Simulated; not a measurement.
# 8 H2O + 1 HF in a periodic box: molecular dynamics, part 2 of 3

Aim: see how the packed molecules move, order and perhaps react. The start is relaxed first. Runs: 300 steps of 0.5 fs under a Langevin thermostat at 250 K; 400 steps of 0.5 fs under a Nosé-Hoover thermostat at 250 K. The molecules were packed at random to 0.995 g/cm³.

DFT PBE, plane waves, PAW, scalar-relativistic, no spin polarisation.

## 6. Frames and traces

One step in 12; energies are changes from step 0; msd is the mean square displacement from the start, the centre of mass held:

| time (fs) | T (K) | potential energy change (meV/atom) | msd H (Å²) | msd O (Å²) | msd F (Å²) |
| --- | --- | --- | --- | --- | --- |
| 0.0 | 240 | 0.0 | 0.000 | 0.000 | 0.000 |
| 6.0 | 178 | 9.7 | 0.009 | 0.001 | 0.003 |
| 12.0 | 130 | 13.8 | 0.021 | 0.004 | 0.008 |
| 18.0 | 151 | 16.1 | 0.030 | 0.008 | 0.015 |
| 24.0 | 169 | 13.8 | 0.035 | 0.014 | 0.020 |
| 30.0 | 173 | 14.7 | 0.040 | 0.021 | 0.024 |
| 36.0 | 183 | 12.6 | 0.041 | 0.029 | 0.030 |
| 42.0 | 133 | 17.1 | 0.050 | 0.037 | 0.033 |
| 48.0 | 174 | 16.7 | 0.065 | 0.043 | 0.036 |
| 54.0 | 165 | 17.0 | 0.069 | 0.050 | 0.039 |
| 60.0 | 181 | 15.4 | 0.074 | 0.057 | 0.038 |
| 66.0 | 240 | 14.6 | 0.097 | 0.064 | 0.042 |
| 72.0 | 208 | 20.5 | 0.136 | 0.071 | 0.046 |
| 78.0 | 188 | 22.7 | 0.179 | 0.077 | 0.052 |
| 84.0 | 168 | 33.2 | 0.205 | 0.085 | 0.060 |
| 90.0 | 192 | 27.2 | 0.213 | 0.090 | 0.070 |
| 96.0 | 231 | 23.6 | 0.213 | 0.095 | 0.077 |
| 102.0 | 242 | 21.7 | 0.213 | 0.099 | 0.078 |
| 108.0 | 198 | 25.6 | 0.224 | 0.102 | 0.077 |
| 114.0 | 233 | 18.6 | 0.245 | 0.105 | 0.076 |
| 120.0 | 189 | 20.3 | 0.267 | 0.107 | 0.075 |
| 126.0 | 190 | 24.2 | 0.274 | 0.109 | 0.076 |
| 132.0 | 269 | 15.8 | 0.285 | 0.109 | 0.081 |
| 138.0 | 228 | 18.8 | 0.295 | 0.109 | 0.083 |
| 144.0 | 195 | 20.5 | 0.299 | 0.110 | 0.077 |
| 150.0 | 220 | 19.8 | 0.280 | 0.110 | 0.069 |

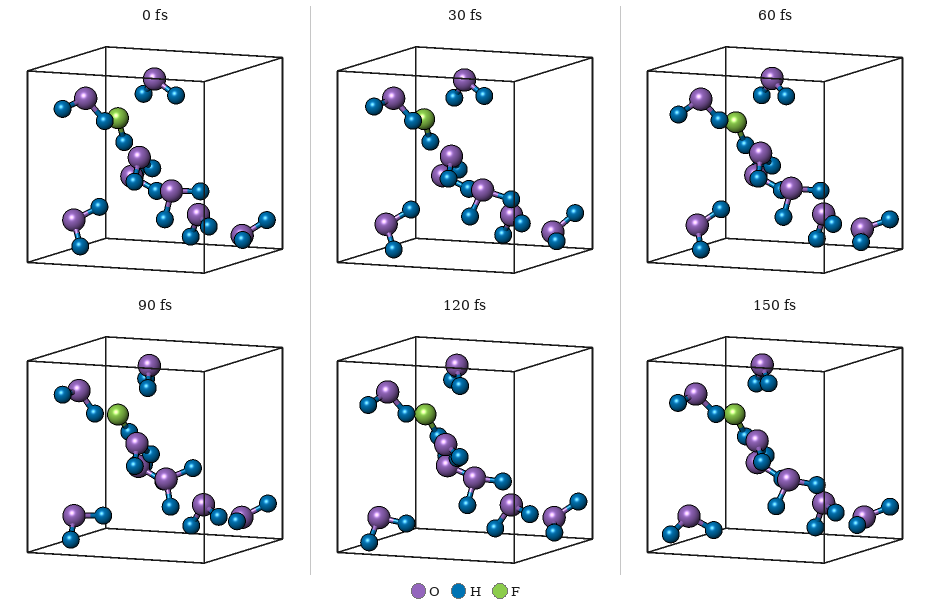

Six frames of the run, seen slightly off an axis. Each atom of the cell is drawn once. Atoms are followed across the cell's faces. Sticks are the contacts of the first frame, kept unless stretched by 40 %.

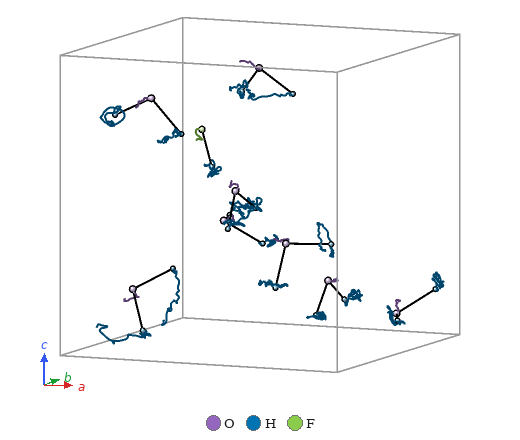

The track of every atom over the whole run, drawn from its starting place (pale balls).

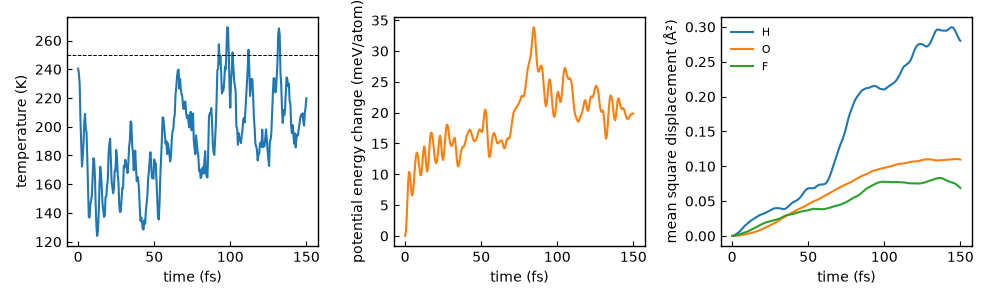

Traces against time; each panel has its own scale. The dashed line is the set temperature.

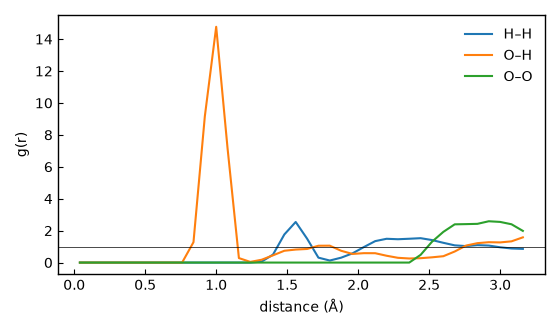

Pair distribution functions over the second half of the run, in bins of 0.08 Å, lightly smoothed, out to 3.2 Å.

First peaks of g(r) (not always the tallest), and, where a minimum follows, the mean number of second-named atoms round a first-named one up to the next minimum:

```
pair  peak (Å)  height  minimum (Å)  neighbours
 H–H      1.56     2.5         1.80         1.0
 O–H      1.00    14.8         1.24         2.0
```

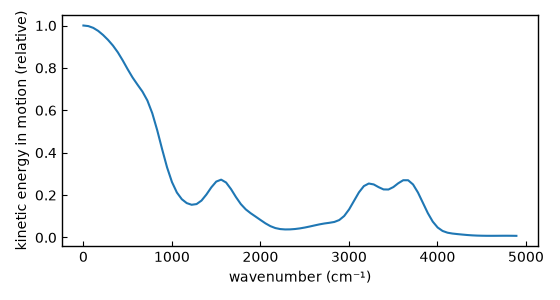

Power spectrum of the mass-weighted velocities; a run of 150 fs resolves no finer than about 440 cm⁻¹.

## 7. Snapshots as a file

Extended XYZ, with forces in eV/Å:

```xyz
26
Lattice="6.495 0.000 0.000 0.000 6.495 0.000 0.000 0.000 6.495" Properties=species:S:1:pos:R:3:forces:R:3 pbc="T T T" time_fs=37.5 T=183 dE=0.3731
O     1.323    5.393    2.203    0.107   -0.924    0.491
H     2.266    5.383    1.851   -0.063    0.256   -0.189
H     1.032    6.311    2.260    0.032    0.634   -0.120
O     3.803    3.064    2.168   -1.198   -0.623    0.145
H     4.699    3.257    1.881    1.270    0.461   -0.052
H     3.441    2.899    1.262   -0.052   -0.087    0.123
O     1.821    0.034    5.533   -0.037   -0.078    0.211
H     2.447    0.234    4.798    0.183    0.264   -0.364
H     1.358   -0.784    5.288   -0.052   -0.209   -0.045
O     5.915    4.045    7.234   -0.523    0.941    0.244
H     6.427    3.260    7.018    0.467   -0.997   -0.178
H     6.545    4.571    7.776    0.161    0.073   -0.057
O     3.694    7.166    3.583   -0.130    2.273    0.148
H     3.764    8.123    3.140   -0.122   -1.815    0.398
H     4.016    6.560    2.914    0.138   -0.269   -0.700
O     3.675    5.779    7.476    0.934   -0.658    0.293
H     4.401    5.155    7.214   -0.305    0.119    0.355
H     3.272    6.010    6.630   -0.671    0.510   -0.581
O     3.392    2.451    5.941   -0.181    0.142    0.349
H     2.815    2.904    5.303    0.056    0.038   -0.157
H     4.223    2.250    5.489   -0.041   -0.005   -0.183
O     0.868    1.695    0.975   -0.113   -0.192    0.130
H     1.228    1.143    0.224    0.177    0.239    0.264
H     1.615    1.974    1.536   -0.088   -0.170   -0.366
F     1.248    3.938    4.268    0.018    0.182    0.049
H     1.284    4.549    3.489    0.033   -0.106   -0.208
26
Lattice="6.495 0.000 0.000 0.000 6.495 0.000 0.000 0.000 6.495" Properties=species:S:1:pos:R:3:forces:R:3 pbc="T T T" time_fs=75.0 T=199 dE=0.5636
O     1.475    5.386    2.177   -0.226   -0.874    0.362
H     2.380    5.312    1.718   -0.109    0.423    0.001
H     1.226    6.320    2.286    0.148    0.253   -0.234
O     3.682    2.946    2.189   -0.498   -0.419   -0.042
H     4.501    3.366    2.464    0.431    0.281   -0.030
H     3.841    2.693    1.247   -0.101    0.080    0.183
O     1.825   -0.205    5.506    1.140    1.159   -0.340
H     2.450    0.257    4.834   -0.893   -0.894    0.422
H     1.806   -1.135    5.237   -0.385   -0.320   -0.278
O     5.830    4.248    7.290    0.443   -0.314    0.217
H     6.138    3.327    7.172    0.003   -0.167   -0.126
H     6.518    4.653    7.866    0.198    0.154   -0.263
O     3.612    7.195    3.685    0.066   -2.353    0.392
H     3.533    8.036    3.251   -0.023    1.761   -1.268
H     3.646    6.539    2.929    0.170    0.728    0.667
O     3.779    5.733    7.466   -0.350    0.219    0.889
H     4.513    5.072    7.317   -0.168    0.136   -0.361
H     3.308    6.000    6.654   -0.028   -0.067   -0.354
O     3.328    2.290    6.053    0.234   -0.428   -1.018
H     2.797    2.859    5.467   -0.089    0.224    0.133
H     3.660    1.618    5.399    0.085    0.456    0.732
O     0.855    1.655    0.970   -0.346   -0.761   -0.754
H     1.238    1.173    0.182   -0.656   -0.051    0.491
H     1.591    2.228    1.165    0.741    0.668    0.495
F     1.385    3.882    4.163    0.020   -0.071    0.032
H     1.386    4.454    3.342    0.192    0.177    0.053
26
Lattice="6.495 0.000 0.000 0.000 6.495 0.000 0.000 0.000 6.495" Properties=species:S:1:pos:R:3:forces:R:3 pbc="T T T" time_fs=112.5 T=241 dE=0.4980
O     1.505    5.286    2.213    0.206    1.108   -0.196
H     2.451    5.412    1.771   -0.552   -0.518    0.313
H     1.234    6.237    2.321    0.027   -0.732   -0.048
O     3.575    2.863    2.228   -0.666   -0.404   -1.573
H     4.382    3.388    2.235    0.659    0.236   -0.011
H     3.501    2.591    1.241    0.218    0.450    1.099
O     1.799   -0.334    5.487    0.137    0.638    0.029
H     2.332    0.025    4.725   -0.317   -0.200   -0.068
H     1.307   -1.109    5.168    0.246   -0.287   -0.167
O     5.884    4.250    7.342   -0.592   -0.291   -0.394
H     6.193    3.408    6.955   -0.023   -0.066    0.232
H     6.677    4.646    7.747    0.578    0.195    0.299
O     3.452    7.265    3.605    0.626    0.046   -0.069
H     3.435    8.130    3.021    0.159   -0.368    0.553
H     4.207    6.778    3.204   -0.603    0.141    0.272
O     3.643    5.747    7.442   -0.731    1.024    0.073
H     4.439    5.245    7.243    0.840   -0.762   -0.263
H     3.142    5.951    6.612   -0.048   -0.270   -0.025
O     3.240    2.228    6.107    1.575   -2.346    0.073
H     2.892    2.854    5.504   -0.907    1.434   -1.223
H     3.673    1.545    5.478   -0.772    1.136    0.917
O     0.700    1.516    0.895   -0.413   -0.529   -1.033
H     0.621    1.016    0.029   -0.001    0.180    0.942
H     1.638    1.743    0.798    0.322    0.280    0.079
F     1.417    3.789    4.141   -0.238   -0.753    1.106
H     1.430    4.350    3.351    0.272    0.658   -0.918
26
Lattice="6.495 0.000 0.000 0.000 6.495 0.000 0.000 0.000 6.495" Properties=species:S:1:pos:R:3:forces:R:3 pbc="T T T" time_fs=150.0 T=220 dE=0.5155
O     1.522    5.246    2.332    0.175    2.084   -1.040
H     2.414    5.304    1.830   -0.144   -0.146    0.098
H     1.311    6.243    2.399    0.063   -1.502    0.130
O     3.729    2.860    2.175   -0.590   -0.123    0.116
H     4.580    3.288    1.989    0.385    0.129    0.024
H     3.416    2.551    1.296    0.143    0.267   -0.110
O     1.749   -0.362    5.378   -0.211   -0.299    0.864
H     2.312    0.060    4.678   -0.209   -0.495   -0.256
H     1.518   -1.312    5.183    0.430    0.834   -0.454
O     5.957    4.105    7.372   -2.378   -1.490   -1.082
H     6.132    3.136    7.234    0.328    0.666    0.120
H     6.730    4.507    7.715    1.895    0.659    1.009
O     3.494    7.282    3.740    0.851   -0.952   -1.255
H     3.447    8.107    3.142    0.395   -0.254    0.316
H     3.971    6.612    3.138   -0.887    1.317    1.115
O     3.670    5.907    7.492    0.897   -0.636   -0.400
H     4.404    5.251    7.293   -0.576    0.487    0.169
H     3.265    6.134    6.616   -0.343   -0.295    0.222
O     3.018    2.283    6.103    0.198   -0.158   -0.238
H     2.586    2.777    5.386   -0.290    0.450   -0.196
H     3.543    1.630    5.592   -0.083    0.057    0.049
O     0.723    1.388    0.957   -1.504   -0.608    0.746
H     0.388    0.633    0.415    0.719    0.782   -0.026
H     1.455    1.789    0.477    0.712   -0.264   -0.708
F     1.340    3.783    4.147    0.099   -0.215    0.181
H     1.461    4.433    3.317   -0.073   -0.294    0.605
```

On run 1: Against a set 250 K the second half averages 208 K with a spread of 25 K (in equilibrium 26 atoms would scatter by about 40 K, over a far longer run); 23 meV/atom has gone into potential energy, and a thermostat that acts over some 50 fs has not made it up in 150 fs. Over the second half H atoms stand 0.5 Å (root mean square) from where they began, and the farthest move is 1.2 Å.

## 8. Run 2

400 steps of 0.5 fs under a Nosé-Hoover thermostat at 250 K, starting from the last frame of an earlier run, with new velocities.

Contents of input.yaml:

```yaml
accuracy: low
crystal:
  lattice:
    - [6.495065, 0.0, 0.0]
    - [0.0, 6.495065, 0.0]
    - [0.0, 0.0, 6.495065]
  atoms:
    - { symbol: O, position: [0.23432979, 0.80767154, 0.35899451] }
    - { symbol: H, position: [0.37173581, 0.81667246, 0.28179917] }
    - { symbol: H, position: [0.20187223, 0.96116436, 0.36929475] }
    - { symbol: O, position: [0.57413736, 0.44034625, 0.33489783] }
    - { symbol: H, position: [0.70511195, 0.50614747, 0.30620447] }
    - { symbol: H, position: [0.5259419, 0.39271969, 0.199535] }
    - { symbol: O, position: [0.26924398, -0.05572827, 0.82802641] }
    - { symbol: H, position: [0.3559461, 0.00923542, 0.72026734] }
    - { symbol: H, position: [0.23377562, -0.20192371, 0.79791628] }
    - { symbol: O, position: [0.91715807, 0.63204321, 1.13503585] }
    - { symbol: H, position: [0.94407692, 0.48276282, 1.11378858] }
    - { symbol: H, position: [1.0362155, 0.69396252, 1.18785814] }
    - { symbol: O, position: [0.53795275, 1.12117204, 0.57576514] }
    - { symbol: H, position: [0.530775, 1.24812102, 0.48378365] }
    - { symbol: H, position: [0.61137316, 1.01806235, 0.4830966] }
    - { symbol: O, position: [0.56500913, 0.90941669, 1.15352864] }
    - { symbol: H, position: [0.67813656, 0.80847295, 1.1228544] }
    - { symbol: H, position: [0.50270279, 0.94443516, 1.01868464] }
    - { symbol: O, position: [0.46469025, 0.35150061, 0.93958446] }
    - { symbol: H, position: [0.39806832, 0.42752723, 0.82919878] }
    - { symbol: H, position: [0.54546741, 0.25088338, 0.86101388] }
    - { symbol: O, position: [0.11124756, 0.21366403, 0.14740788] }
    - { symbol: H, position: [0.05973885, 0.09741366, 0.063846] }
    - { symbol: H, position: [0.22404872, 0.2754235, 0.07341695] }
    - { symbol: F, position: [0.20634712, 0.5823804, 0.63843229] }
    - { symbol: H, position: [0.22498214, 0.6824574, 0.51067242] }
basis:
  ecutwfc: 420.0
kpoints:
  mp_grid: { grid: [1, 1, 1] }
hamiltonian:
  xc: pbe
scf:
  occupations: { method: fermi_dirac, width: 0.02 }
  lower_state_search: "off"
md:
  timestep: 0.5
  n_steps: 400
  ensemble: nvt_nose_hoover
  temperature: 250.0
  initial_velocities: maxwell_boltzmann
  seed: 615831
  nose_hoover: { tau: 50.0, chain_length: 3 }
```

Command:

```
dft run input.yaml --threads 1 --pin off --max-ram 3072MiB --backend cpu --events-out ev --progress --plain --runs-dir out
```

What it wrote, shortened:

```text
Warning: md: disabling space-group detection — thermal motion breaks the input geometry's symmetry, so no spatial operation reduces the k-mesh or symmetrises the density; time reversal is kept, so that k and −k are solved as one point where they differ and the mesh holds both, and exact [...]
Warning: RAYON_NUM_THREADS=1 ignored (pool sized by the plan → 1); use --threads N
[...]
Pseudopotentials: kind: paw
Pseudopotential: O, paw, valence charge 6, recommended cutoff 420 eV (normal), O.paw
Pseudopotential: H, paw, valence charge 1, recommended cutoff 420 eV (normal), H.paw
[...]
md step     6: t =     3.00 fs  T =   265.8 K  F+E_penalty+E_count = -5621.23623335 eV  E_kin = 0.858978 eV  conserved = -5620.37737770 eV  (4 SCF iters)
[...]
md step     9: t =     4.50 fs  T =   277.8 K  F+E_penalty+E_count = -5621.27540930 eV  E_kin = 0.897804 eV  conserved = -5620.37774661 eV  (4 SCF iters)
[...]
md step    12: t =     6.00 fs  T =   264.6 K  F+E_penalty+E_count = -5621.23137051 eV  E_kin = 0.855127 eV  conserved = -5620.37624697 eV  (4 SCF iters)
md step    13: t =     6.50 fs  T =   266.7 K  F+E_penalty+E_count = -5621.23899628 eV  E_kin = 0.861769 eV  conserved = -5620.37716225 eV  (4 SCF iters)
```

## 9. The log goes on: dynamics from the last frame of the run before

Output, continued, shortened:

```text
md step    14: t =     7.00 fs  T =   268.2 K  F+E_penalty+E_count = -5621.24485940 eV  E_kin = 0.866759 eV  conserved = -5620.37795430 eV  (4 SCF iters)
[...]
md step    29: t =    14.50 fs  T =   232.3 K  F+E_penalty+E_count = -5621.12707790 eV  E_kin = 0.750640 eV  conserved = -5620.37539274 eV  (4 SCF iters)
[...]
  atom   4  O      0.09694300     1.19447524    -1.47245747
  atom   5  H     -0.44846284    -1.02428946     0.69929046
  atom   6  H      0.44709931     0.00117504     0.86660942
  atom   7  O     -0.75927606    -0.55666681    -0.21579504
  atom   8  H     -0.11412534    -0.14174345     0.29218369
[...]
--- MD trajectory: 400 steps, t = 0.0 → 200.0 fs ---
  final state: T = 246.4 K   F+E_penalty+E_count = -5620.98830631 eV   E_kin = 0.796139 eV
  conserved energy: peak-to-peak 7.114e-3 eV (2.736e-4 eV/atom) over 200.0 fs
```

It took 8.3 min on 1 thread of Arm Neoverse V1, shared host; peak memory 0.34 GiB.

## 10. Frames and traces

The trajectory, every 21 steps (energies from step 0); msd is the mean square displacement from the start, the centre of mass held:

```
time (fs)  T (K)  potential energy change (meV/atom)  conserved energy change (meV/atom)  msd H (Å²)  msd O (Å²)  msd F (Å²)
      0.0    250                                 0.0                                0.00       0.000       0.000       0.000
     10.5    227                                 2.9                                0.04       0.037       0.004       0.004
     21.0    258                                -1.1                               -0.05       0.076       0.015       0.019
     31.5    221                                 3.5                                0.00       0.125       0.031       0.040
     42.0    212                                 5.0                                0.03       0.150       0.047       0.059
     52.5    264                                -1.1                               -0.04       0.167       0.067       0.070
     63.0    184                                 9.6                                0.07       0.207       0.086       0.073
     73.5    299                                -3.1                                0.03       0.251       0.106       0.077
     84.0    297                                -1.0                               -0.06       0.331       0.134       0.081
     94.5    282                                 3.2                                0.03       0.347       0.181       0.089
    105.0    308                                 2.3                               -0.02       0.365       0.235       0.099
    115.5    263                                10.2                                0.06       0.389       0.295       0.105
    126.0    313                                 6.4                                0.12       0.451       0.352       0.117
    136.5    321                                 7.1                                0.02       0.593       0.405       0.134
    147.0    368                                 2.2                               -0.03       0.748       0.458       0.159
    157.5    303                                10.2                                0.12       0.827       0.521       0.191
    168.0    329                                 5.8                               -0.02       0.868       0.582       0.239
    178.5    314                                 5.5                                0.03       0.880       0.644       0.280
    189.0    235                                12.3                                0.09       0.944       0.699       0.304
    199.5    250                                 7.2                                0.00       0.963       0.753       0.348
    200.0    246                                 7.6                               -0.01       0.971       0.755       0.350
```

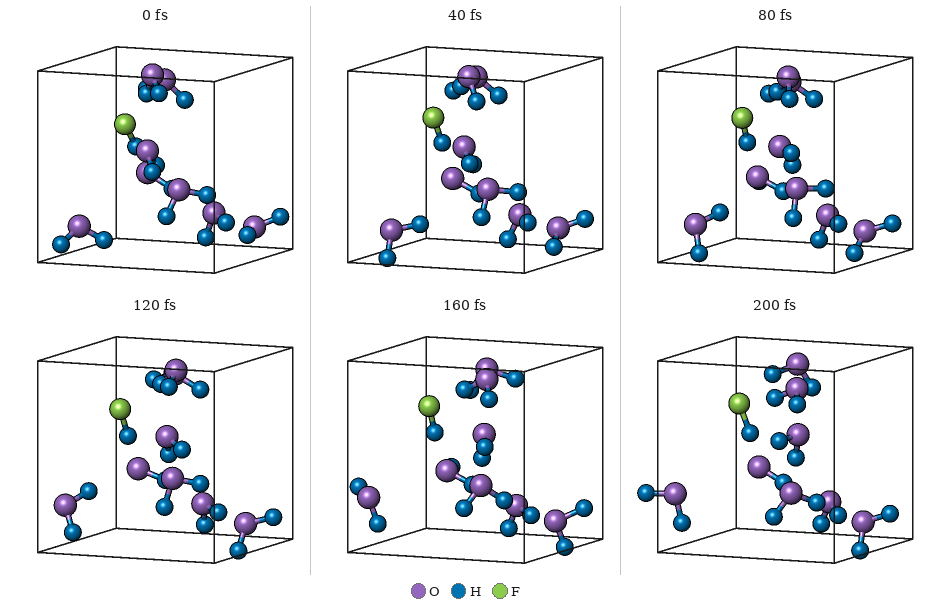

The system at six times, viewed slightly off an axis. Each atom of the cell is drawn once. Atoms are followed across the cell's faces. Sticks are the contacts of the first frame, kept unless stretched by 40 %.

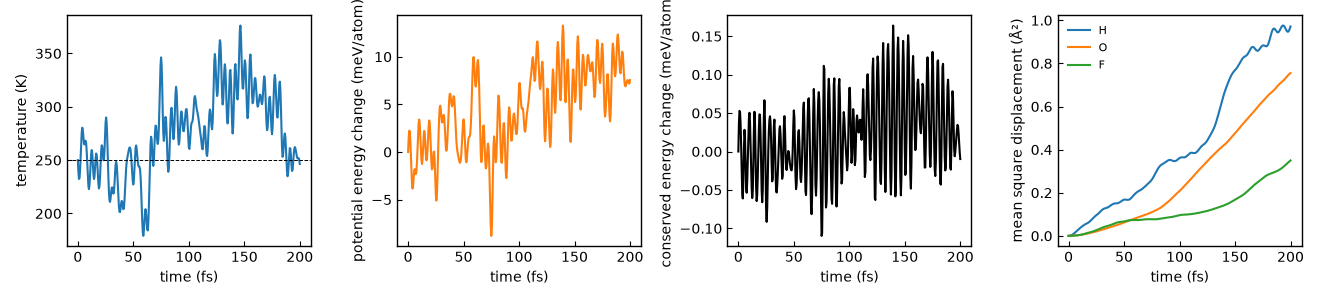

Traces against time; each panel has its own scale. The dashed line is the set temperature.

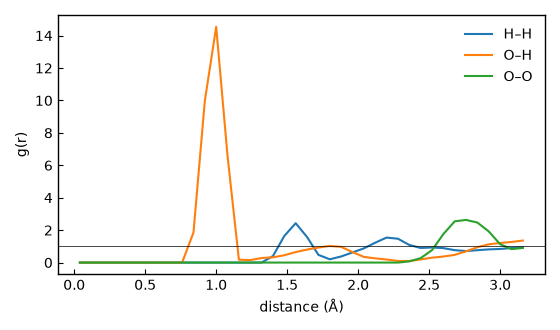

Pair distribution functions over the second half of the run, in bins of 0.08 Å, lightly smoothed, out to 3.2 Å.

First peaks of g(r) (not always the tallest), and, where a minimum follows, the mean number of second-named atoms round a first-named one up to the next minimum:

```
pair  peak (Å)  height  minimum (Å)  neighbours
 H–H      1.56     2.4         1.80         1.0
 O–H      1.00    14.5         1.24         2.0
 O–O      2.76     2.6            -           -
```

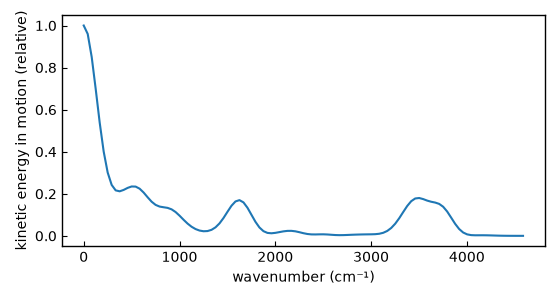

Power spectrum of the mass-weighted velocities; a run of 200 fs resolves no finer than about 330 cm⁻¹.

(Part 2 of 3 ends here.)
